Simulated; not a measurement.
# N on V(110): change of the work function, part 2 of 5

Aim: the work function of V(110) at several coverages of N (top site), and the dipole that each adsorbate carries.

Plane-wave DFT, LDA, built-in PAW (the session's first sound run).

So far, work function, upper face (eV): step 2 (the clean slab) 4.85.

### Step 3. Adsorbate added, k-mesh 4×4×1, coverage 0.111 ML

System of this step: V36N (N/V(110)). The cell holds 37 atoms: 36 V and 1 N. Cell: a = 7.846 Å, b = 7.846 Å, c = 26.217 Å, α = 90.0°, β = 90.0°, γ = 70.5°. Vacuum lies along c.

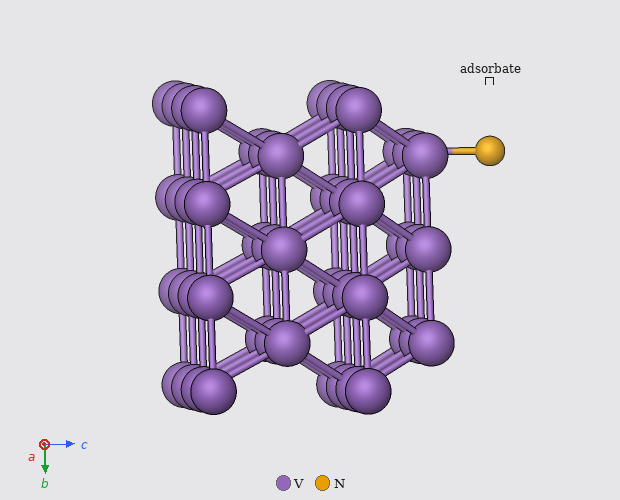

The cell of this step (vanadium purple, nitrogen orange). Some periodic images of atoms are drawn too.

The clean slab as it ended is repeated in the plane and the adsorbate is set on one face; the cell's size fixes the coverage, and the k-mesh shrinks with it to keep the sampling density about even. Adsorbate and upper layers relax, since the dipole depends on the height.

input.yaml

```yaml
crystal:
  lattice:
    - [6.4063874376, -4.53, 0.0]
    - [6.4063874376, 4.53, 0.0]
    - [0.0, 0.0, 26.2172987477]
  atoms:
    - { symbol: V, position: [0.0, 0.0, 0.343284794] }
    - { symbol: V, position: [0.1666666667, 0.1666666667, 0.4247372159] }
    - { symbol: V, position: [0.0, 0.0, 0.5005026324] }
    - { symbol: V, position: [0.1666666667, 0.1666666667, 0.571275435] }
    - { symbol: V, position: [0.0, 0.3333333333, 0.343284794] }
    - { symbol: V, position: [0.1666666667, 0.5, 0.4247372159] }
    - { symbol: V, position: [0.0, 0.3333333333, 0.5005026324] }
    - { symbol: V, position: [0.1666666667, 0.5, 0.571275435] }
    - { symbol: V, position: [0.0, 0.6666666667, 0.343284794] }
    - { symbol: V, position: [0.1666666667, 0.8333333333, 0.4247372159] }
    - { symbol: V, position: [0.0, 0.6666666667, 0.5005026324] }
    - { symbol: V, position: [0.1666666667, 0.8333333333, 0.571275435] }
    - { symbol: V, position: [0.3333333333, 0.0, 0.343284794] }
    - { symbol: V, position: [0.5, 0.1666666667, 0.4247372159] }
    - { symbol: V, position: [0.3333333333, 0.0, 0.5005026324] }
    - { symbol: V, position: [0.5, 0.1666666667, 0.571275435] }
    - { symbol: V, position: [0.3333333333, 0.3333333333, 0.343284794] }
    - { symbol: V, position: [0.5, 0.5, 0.4247372159] }
    - { symbol: V, position: [0.3333333333, 0.3333333333, 0.5005026324] }
    - { symbol: V, position: [0.5, 0.5, 0.571275435] }
    - { symbol: V, position: [0.3333333333, 0.6666666667, 0.343284794] }
    - { symbol: V, position: [0.5, 0.8333333333, 0.4247372159] }
    - { symbol: V, position: [0.3333333333, 0.6666666667, 0.5005026324] }
    - { symbol: V, position: [0.5, 0.8333333333, 0.571275435] }
    - { symbol: V, position: [0.6666666667, 0.0, 0.343284794] }
    - { symbol: V, position: [0.8333333333, 0.1666666667, 0.4247372159] }
    - { symbol: V, position: [0.6666666667, 0.0, 0.5005026324] }
    - { symbol: V, position: [0.8333333333, 0.1666666667, 0.571275435] }
    - { symbol: V, position: [0.6666666667, 0.3333333333, 0.343284794] }
    - { symbol: V, position: [0.8333333333, 0.5, 0.4247372159] }
    - { symbol: V, position: [0.6666666667, 0.3333333333, 0.5005026324] }
    - { symbol: V, position: [0.8333333333, 0.5, 0.571275435] }
    - { symbol: V, position: [0.6666666667, 0.6666666667, 0.343284794] }
    - { symbol: V, position: [0.8333333333, 0.8333333333, 0.4247372159] }
    - { symbol: V, position: [0.6666666667, 0.6666666667, 0.5005026324] }
    - { symbol: V, position: [0.8333333333, 0.8333333333, 0.571275435] }
    - { symbol: "N", position: [0.1666666667, 0.1666666667, 0.656715206] }
kpoints:
  mp_grid: { grid: [4, 4, 1] }
hamiltonian:
  xc: lda
scf:
  occupations: { method: fermi_dirac, width: 0.1 }
  convergence: { dr2_threshold: 1.0e-08 }
efield:
  axis: 3
  dipole_correction: true
  ramp_position: 0.97
  ramp_width: 0.06
relax:
  f_tol: 0.02
  max_steps: 60
  constraints:
    - { sites: [0, 1, 4, 5, 8, 9, 12, 13, 16, 17, 20, 21, 24, 25, 28, 29, 32, 33] }
output:
  bader: true
  write_potential: true
  write_density: true
  volumetric_format: npy
```

Started as:

```console
$ dft run input.yaml --threads 4 --pin off --max-ram 12288MiB --backend cpu --events-out ev --progress --plain --runs-dir out
```

Numbers of over 12 decimals in the logs are rounded to 6 here.

Output:

```text
[...]
Crystal: 37 atoms, lattice volume = 1521.701 Å³
Basis set: ecut = 420 eV, 29697 PW (Γ)
Bands: 284, of which v1, the nominal top of the filled ones, is band 237 counted from 1 (236 counted from 0)
Symmetry: 4 space group operations
[...]
k-points: 7 of 16
[...]
SCF iter   1: F=—  HF=-103326.611706 eV  |F-HF|=—  |Δ(HF+E_count)|=         —  Δρ=1.76e-2  dr2=7.01e1  ethr=1.77e-3  p=-0.161 e·Å  D=-1.91e-2 V/Å  ΔV_dip=0.50 eV  dr2_dipole=2.56e1  V_vac-E_F(+/−)=5.69/5.19 eV  ⟨swp⟩=11.6  Hψ=10937  notcnv=0
[...]
SCF iter  11: F=-103325.992155 eV  HF=-103325.992155 eV  |F-HF|=3.00e-9  |Δ(HF+E_count)|=   1.28e-8  Δρ=2.85e-7  dr2=2.25e-9  ethr=2.11e-12  p=-0.246 e·Å  D=-2.93e-2 V/Å  ΔV_dip=0.77 eV  dr2_dipole=4.04e-11  V_vac-E_F(+/−)=5.78/5.02 eV  ⟨swp⟩=10.4  Hψ=13050  notcnv=0
SCF 1 converged in 11 iterations: F = -103325.992155 eV  dr2 = 2.25e-9
[...]
relax step   1: F+E_penalty+E_count = -103325.99215526 eV  Δ(F+E_penalty+E_count) = +0.000e0 eV  max|allowed force component| = 5.444e0 eV/Å  Δτ_max = 0.0000 Å  (11 SCF iters, accepted)
[...]
iter 1 solved again at ethr=5.48e-4 eV; its pass at ethr=3.10e-3 eV (dr2=2.59e0 eV) is discarded
[...]
SCF iter  10: F=-103327.532341 eV  HF=-103327.532341 eV  |F-HF|=2.62e-10  |Δ(HF+E_count)|=   6.31e-8  Δρ=5.05e-7  dr2=4.77e-9  ethr=2.11e-12  p=-0.210 e·Å  D=-2.50e-2 V/Å  ΔV_dip=0.66 eV  dr2_dipole=2.04e-11  V_vac-E_F(+/−)=5.67/5.01 eV  ⟨swp⟩=10.6  Hψ=13230  notcnv=0
SCF 2 converged in 10 iterations: F = -103327.532341 eV  dr2 = 4.77e-9
[...]
relax step   2: F+E_penalty+E_count = -103327.53234115 eV  Δ(F+E_penalty+E_count) = -1.540e0 eV  max|allowed force component| = 5.559e0 eV/Å  Δτ_max = 0.1948 Å  (10 SCF iters, accepted)
[...]
SCF iter  10: F=-103328.508568 eV  HF=-103328.508568 eV  |F-HF|=3.20e-9  |Δ(HF+E_count)|=   2.18e-8  Δρ=6.24e-7  dr2=8.09e-9  ethr=2.11e-12  p=-0.149 e·Å  D=-1.77e-2 V/Å  ΔV_dip=0.46 eV  dr2_dipole=3.45e-11  V_vac-E_F(+/−)=5.47/5.01 eV  ⟨swp⟩=10.1  Hψ=12917  notcnv=0
SCF 3 converged in 10 iterations: F = -103328.508568 eV  dr2 = 8.09e-9
relax step   3: F+E_penalty+E_count = -103328.50856832 eV  Δ(F+E_penalty+E_count) = -9.762e-1 eV  max|allowed force component| = 3.782e0 eV/Å  Δτ_max = 0.1946 Å  (10 SCF iters, accepted)
[...]
relax step   4: F+E_penalty+E_count = -103328.71169382 eV  Δ(F+E_penalty+E_count) = -2.031e-1 eV  max|allowed force component| = 4.056e0 eV/Å  Δτ_max = 0.1946 Å  (11 SCF iters, accepted)
[...]
relax step   5: F+E_penalty+E_count = -103328.88349372 eV  Δ(F+E_penalty+E_count) = -1.718e-1 eV  max|allowed force component| = 1.149e0 eV/Å  Δτ_max = 0.2000 Å  (11 SCF iters, accepted)
[...]
relax step   6: F+E_penalty+E_count = -103328.92095352 eV  Δ(F+E_penalty+E_count) = -3.746e-2 eV  max|allowed force component| = 2.560e-1 eV/Å  Δτ_max = 0.1024 Å  (10 SCF iters, accepted)
SCF iter   1: F=—  HF=-103328.936660 eV  |F-HF|=—  |Δ(HF+E_count)|=         —  Δρ=2.05e-3  dr2=1.71e-1  ethr=3.37e-4  p=-0.073 e·Å  D=-8.67e-3 V/Å  ΔV_dip=0.23 eV  dr2_dipole=1.30e-2  V_vac-E_F(+/−)=5.24/5.01 eV  ⟨swp⟩=2.3  Hψ=3326  notcnv=0
[...]
SCF iter   9: F=-103328.925689 eV  HF=-103328.925689 eV  |F-HF|=5.05e-9  |Δ(HF+E_count)|=   3.94e-8  Δρ=4.01e-7  dr2=2.40e-9  ethr=2.11e-12  p=-0.065 e·Å  D=-7.71e-3 V/Å  ΔV_dip=0.20 eV  dr2_dipole=5.39e-11  V_vac-E_F(+/−)=5.21/5.01 eV  ⟨swp⟩=10.0  Hψ=12746  notcnv=0
SCF 7 converged in 9 iterations: F = -103328.925689 eV  dr2 = 2.40e-9
relax step   7: F+E_penalty+E_count = -103328.92568923 eV  Δ(F+E_penalty+E_count) = -4.736e-3 eV  max|allowed force component| = 1.719e-2 eV/Å  Δτ_max = 0.0320 Å  (9 SCF iters, accepted)
NSCF: frozen V_eff on 7 k-points
the band table was solved once a step of the walk had ended and its energy, with any forces and stress, was formed, with the checks that follow a solve (7367 applications of the Hamiltonian). They found nothing against the state; the energy, forces and stress were not computed again (output.eigenvalues in the input reference)
[...]
SCF converged after 9 iterations
Free energy (F): -103328.925689 eV
[...]
Internal energy: -103327.032045 eV  (E = F + TS)
E sigma→0 (E₀):  -103327.978867 eV
Entropy (-TS):   -1.893644 eV (-51.180 meV/atom)
Fermi energy:    1.904532 eV
Dipole field:    D = -0.007709 V/Å  (p = -0.064829 e·Å, saw-weighted, corrected)
Work function:   Φ+ = 5.2113 eV   Φ− = 5.0092 eV
[...]
--- Forces (eV/Å), atoms counted from 1 ---
  atom   1  V     -0.00541375     0.00000000     1.04399798
  atom   2  V      0.00000000     0.00000000    -0.69726817
  atom   3  V      0.01719206     0.00000000     0.00144232
  atom   4  V      0.00000000     0.00000000    -0.00193877
  atom   5  V      0.00000000    -0.02471594     0.96545328
  atom   6  V      0.03381182    -0.05811262    -1.02956562
  atom   7  V      0.00000000     0.01297245    -0.00482322
  atom   8  V     -0.00259779    -0.01369535    -0.00496393
  atom   9  V      0.02204019    -0.02091330     1.01238271
  atom  10  V     -0.03381182     0.05811262    -1.02956562
  atom  11  V      0.00338597     0.01110882    -0.00032848
  atom  12  V      0.00259779     0.01369535    -0.00496393
  atom  13  V      0.00000000     0.02471594     0.96545328
  atom  14  V      0.03381182     0.05811262    -1.02956562
  atom  15  V      0.00000000    -0.01297245    -0.00482322
  atom  16  V     -0.00259779     0.01369535    -0.00496393
  atom  17  V      0.00541375     0.00000000     1.04399798
  atom  18  V     -0.05552615     0.00000000    -1.05767862
  atom  19  V     -0.01719206     0.00000000     0.00144232
  atom  20  V     -0.00675114     0.00000000     0.00421762
  atom  21  V     -0.02204019     0.02091330     1.01238271
  atom  22  V      0.00000000     0.01403760    -1.12061195
  atom  23  V     -0.00338597    -0.01110882    -0.00032848
  atom  24  V      0.00000000    -0.00199063     0.01488987
  atom  25  V      0.02204019     0.02091330     1.01238271
  atom  26  V     -0.03381182    -0.05811262    -1.02956562
  atom  27  V      0.00338597    -0.01110882    -0.00032848
  atom  28  V      0.00259779    -0.01369535    -0.00496393
  atom  29  V     -0.02204019    -0.02091330     1.01238271
  atom  30  V      0.00000000    -0.01403760    -1.12061195
  atom  31  V     -0.00338597     0.01110882    -0.00032848
  atom  32  V      0.00000000     0.00199063     0.01488987
  atom  33  V      0.00000000     0.00000000     1.07403307
  atom  34  V      0.05552615     0.00000000    -1.05767862
  atom  35  V      0.00000000     0.00000000     0.01643802
  atom  36  V      0.00675114     0.00000000     0.00421762
  atom  37  N      0.00000000     0.00000000     0.00380006
  max |Σ_I F_I| component: 1.06e-3 eV/Å
--- Band table (eV; the first three rows and the last of 7) ---
  k-point 0: bands = [... 233 lower, 1.9073, 1.9412, 1.9646, 1.9681, 1.9785, 2.0051, 2.0245, 2.0646, ... 43 higher]
  k-point 1: bands = [... 233 lower, 1.7910, 1.8585, 1.8926, 1.9238, 1.9745, 2.0183, 2.0588, 2.0990, ... 43 higher]
  k-point 2: bands = [... 233 lower, 1.7769, 1.8383, 1.8639, 1.8947, 1.9186, 1.9265, 1.9885, 2.0030, ... 43 higher]
  k-point 6: bands = [... 233 lower, 1.7568, 1.7715, 1.7996, 1.8360, 1.8567, 1.8588, 1.8743, 1.8788, ... 43 higher]
--- Relaxed structure (7 steps of the walk, 7 accepted, 0 SCFs on fresh bases) ---
  F+E_penalty+E_count = -103328.92568923 eV   max|allowed force component| = 1.719e-2 eV/Å
  atoms:
    - { symbol: V, position: [1.6666659794015235e-11, 1.6666659794015235e-11, 0.343285] }
    - { symbol: V, position: [0.166667, 0.166667, 0.424737] }
    - { symbol: V, position: [-0.00258237, -0.00258237, 0.501117] }
    - { symbol: V, position: [0.166667, 0.166667, 0.569805] }
    - { symbol: V, position: [1.6666695801248466e-11, 0.333333, 0.343285] }
    - { symbol: V, position: [0.166667, 0.500000, 0.424737] }
    - { symbol: V, position: [-0.011216, 0.344550, 0.499144] }
    - { symbol: V, position: [0.171698, 0.505872, 0.573059] }
    - { symbol: V, position: [1.666672355682408e-11, 0.666667, 0.343285] }
    - { symbol: V, position: [0.166667, 0.833333, 0.424737] }
    - { symbol: V, position: [0.000622337, 0.666784, 0.500876] }
    - { symbol: V, position: [0.161635, 0.827461, 0.573059] }
    - { symbol: V, position: [0.333333, 1.6666695801248466e-11, 0.343285] }
    - { symbol: V, position: [0.500000, 0.166667, 0.424737] }
    - { symbol: V, position: [0.344550, -0.011216, 0.499144] }
    - { symbol: V, position: [0.505872, 0.171698, 0.573059] }
    - { symbol: V, position: [0.333333, 0.333333, 0.343285] }
    - { symbol: V, position: [0.500000, 0.500000, 0.424737] }
    - { symbol: V, position: [0.335916, 0.335916, 0.501117] }
    - { symbol: V, position: [0.503669, 0.503669, 0.571815] }
    - { symbol: V, position: [0.333333, 0.666667, 0.343285] }
    - { symbol: V, position: [0.500000, 0.833333, 0.424737] }
    - { symbol: V, position: [0.332711, 0.666549, 0.500876] }
    - { symbol: V, position: [0.500484, 0.832849, 0.571631] }
    - { symbol: V, position: [0.666667, 1.666672355682408e-11, 0.343285] }
    - { symbol: V, position: [0.833333, 0.166667, 0.424737] }
    - { symbol: V, position: [0.666784, 0.000622337, 0.500876] }
    - { symbol: V, position: [0.827461, 0.161635, 0.573059] }
    - { symbol: V, position: [0.666667, 0.333333, 0.343285] }
    - { symbol: V, position: [0.833333, 0.500000, 0.424737] }
    - { symbol: V, position: [0.666549, 0.332711, 0.500876] }
    - { symbol: V, position: [0.832849, 0.500484, 0.571631] }
    - { symbol: V, position: [0.666667, 0.666667, 0.343285] }
    - { symbol: V, position: [0.833333, 0.833333, 0.424737] }
    - { symbol: V, position: [0.666667, 0.666667, 0.499741] }
    - { symbol: V, position: [0.829665, 0.829665, 0.571815] }
    - { symbol: N, position: [0.166667, 0.166667, 0.631623] }
--- Bader charges: 37 sites ---
  site symbol  charge [e]  shift [e]
     0      V     -0.0758     0.0001
     1      V      0.0810     0.0000
     2      V      0.0559     0.0001
     3      V      0.4824     0.0056
     4      V     -0.0757     0.0000
     5      V      0.0812     0.0000
     6      V     -0.0024     0.0000
     7      V      0.0126     0.0000
     8      V     -0.0781     0.0001
     9      V      0.0812     0.0000
    10      V      0.0929     0.0002
    11      V      0.0126     0.0000
    12      V     -0.0757     0.0000
    13      V      0.0812     0.0000
    14      V     -0.0024     0.0000
    15      V      0.0125     0.0000
    16      V     -0.0758     0.0001
    17      V      0.0813     0.0000
    18      V      0.0559     0.0001
    19      V     -0.0737     0.0001
    20      V     -0.0781     0.0001
    21      V      0.0631     0.0003
    22      V      0.0929     0.0002
    23      V     -0.0110     0.0001
    24      V     -0.0781     0.0001
    25      V      0.0812     0.0000
    26      V      0.0929     0.0002
    27      V      0.0125     0.0000
    28      V     -0.0781     0.0001
    29      V      0.0631     0.0003
    30      V      0.0929     0.0002
    31      V     -0.0110     0.0001
    32      V     -0.0690     0.0002
    33      V      0.0813     0.0000
    34      V      0.1089     0.0001
    35      V     -0.0737     0.0001
    36      N     -0.9606     0.0051
  estimated error of the sums over rays = 8.7e-4 e
```

It took 18 min on 4 threads of Arm Neoverse V1, shared host; peak memory 7.8 GiB.

This run has no spin polarisation although its electron count is odd.

Step by step:

| step | energy less that of the first step (eV) | largest force component (eV/Å) |
| --- | --- | --- |
| 1 | 0.0000 | 5.4441 |
| 2 | -1.5402 | 5.5593 |
| 3 | -2.5164 | 3.7824 |
| 4 | -2.7195 | 4.0563 |
| 5 | -2.8913 | 1.1487 |
| 6 | -2.9288 | 0.2560 |
| 7 | -2.9335 | 0.0172 |

Forces are held to the 4 operations that the run works with; a distortion that breaks them can't arise in this run.

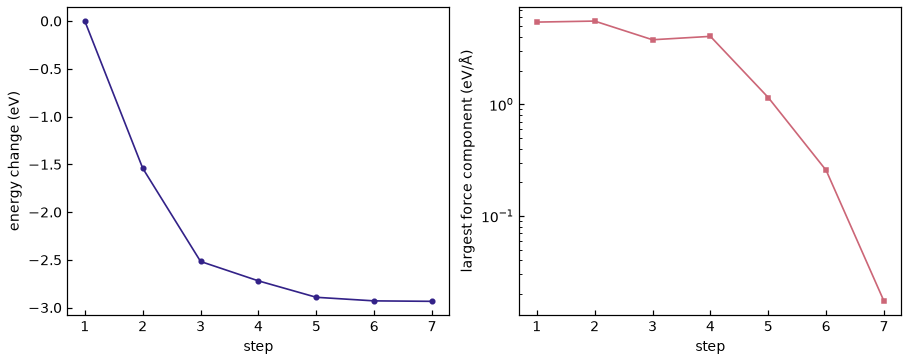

Energy and largest force along the relaxation.

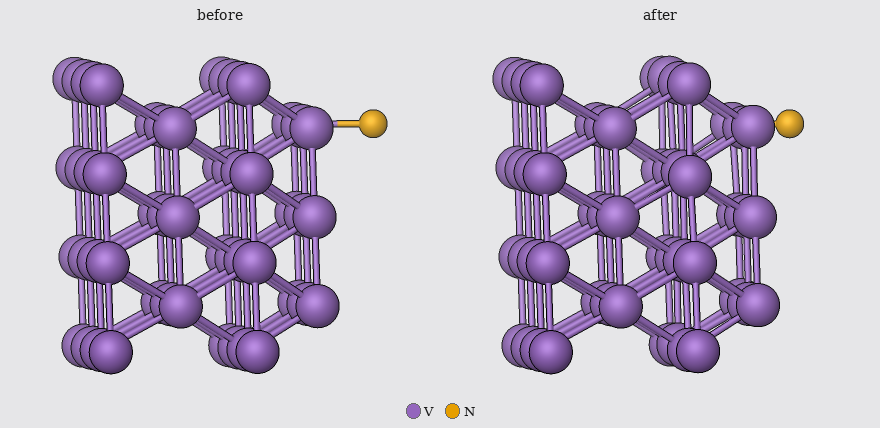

Before and after, at one scale.

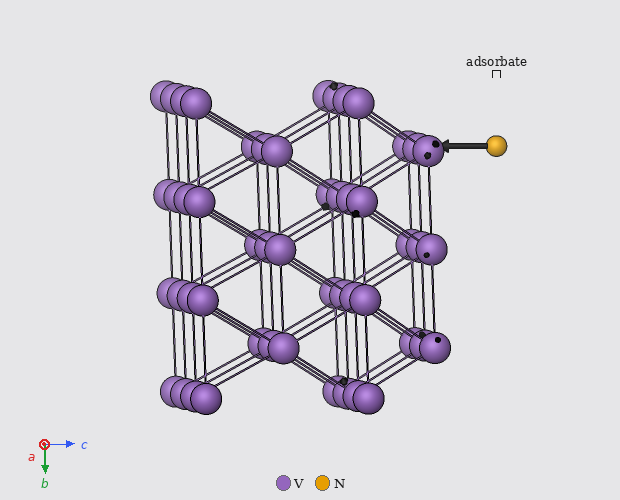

Displacements in the relaxation, exaggerated; the longest in the cell stands for 0.66 Å. Some periodic images of atoms are drawn too.

The atoms that moved most (Å):

| atom | dx | dy | dz | length |
| --- | --- | --- | --- | --- |
| N37 | 0.000 | 0.000 | -0.658 | 0.658 |
| V7 | 0.000 | 0.102 | -0.036 | 0.108 |
| V15 | 0.000 | -0.102 | -0.036 | 0.108 |
| V12 | -0.070 | -0.004 | 0.047 | 0.084 |
| V16 | 0.070 | -0.004 | 0.047 | 0.084 |
| V28 | -0.070 | 0.004 | 0.047 | 0.084 |
| V8 | 0.070 | 0.004 | 0.047 | 0.084 |
| V36 | -0.047 | 0.000 | 0.014 | 0.049 |

Final coordinates:

```
V N
1.0
     6.40639   -4.53000    0.00000
     6.40639    4.53000    0.00000
     0.00000    0.00000   26.21730
V N
36 1
Direct
  0.00000 0.00000 0.34328
  0.16667 0.16667 0.42474
  0.99742 0.99742 0.50112
  0.16667 0.16667 0.56980
  0.00000 0.33333 0.34328
  0.16667 0.50000 0.42474
  0.98878 0.34455 0.49914
  0.17170 0.50587 0.57306
  0.00000 0.66667 0.34328
  0.16667 0.83333 0.42474
  0.00062 0.66678 0.50088
  0.16164 0.82746 0.57306
  0.33333 0.00000 0.34328
  0.50000 0.16667 0.42474
  0.34455 0.98878 0.49914
  0.50587 0.17170 0.57306
  0.33333 0.33333 0.34328
  0.50000 0.50000 0.42474
  0.33592 0.33592 0.50112
  0.50367 0.50367 0.57182
  0.33333 0.66667 0.34328
  0.50000 0.83333 0.42474
  0.33271 0.66655 0.50088
  0.50048 0.83285 0.57163
  0.66667 0.00000 0.34328
  0.83333 0.16667 0.42474
  0.66678 0.00062 0.50088
  0.82746 0.16164 0.57306
  0.66667 0.33333 0.34328
  0.83333 0.50000 0.42474
  0.66655 0.33271 0.50088
  0.83285 0.50048 0.57163
  0.66667 0.66667 0.34328
  0.83333 0.83333 0.42474
  0.66667 0.66667 0.49974
  0.82966 0.82966 0.57182
  0.16667 0.16667 0.63162
```

This step gave:

- energy at zero smearing: -103327.9789 eV
- work function, upper face: 5.211 eV
- work function, lower face: 5.009 eV
- dipole along the normal: -0.06483 e·Å
- step between the vacuum levels: 0.2021 eV

Running mean over 2.135 Å of the planar mean; the ramp of the sawtooth is left out. The electron's electrostatic potential energy less the Fermi level by z:

| z (Å) | electron's electrostatic potential energy less the Fermi level (eV) |
| --- | --- |
| 4 | 5.01 |
| 5 | 5.00 |
| 6 | 4.88 |
| 7 | 3.75 |
| 8 | -2.78 |
| 9 | -7.67 |
| 10 | -7.55 |
| 11 | -7.63 |
| 12 | -8.62 |
| 13 | -8.10 |
| 14 | -9.44 |
| 15 | -8.12 |
| 16 | -3.30 |
| 17 | 3.25 |
| 18 | 4.94 |
| 19 | 5.20 |
| 20 | 5.21 |
| 21 | 5.21 |
| 22 | 5.21 |
| 23 | 5.21 |

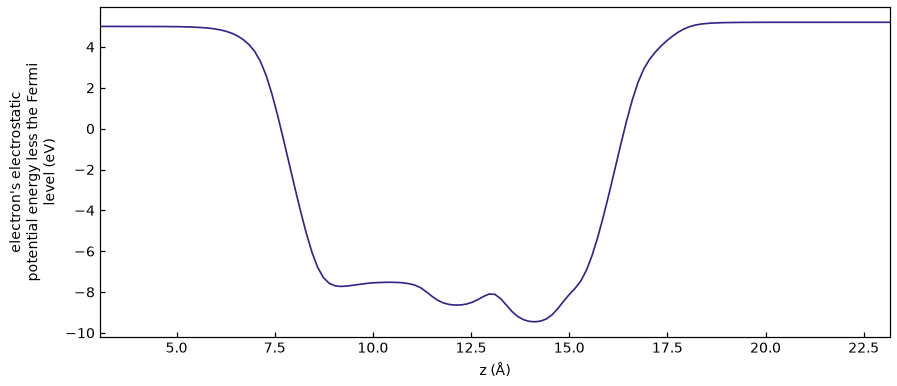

Electron's electrostatic potential energy less the Fermi level against z.

The relaxation took 7 steps and lowered the energy by 2.9 eV; the largest force on the free atoms ends at 0.017 eV/Å.

The covered face has 5.21 eV, +0.36 eV against the clean one; the bare back face has moved by -0.01 eV, a measure of how thin the slab is.

(Continued in part 3 of 5.)

[Logs are printed without paths, hosts, clocks, repeated set-up lines and the standing remarks that a program may print on its own settings, such as how far it seeks lower states.]

[Hosts, paths, dates, database ids (printed as entryN), source tags and the programs' standing remarks are cut or masked in the printed files.]

[Maps of the electrostatic potential energy from the program leave out the sawtooth potential of an applied field or a dipole correction, so their vacuum need not be flat; planar profiles and work functions include it.]
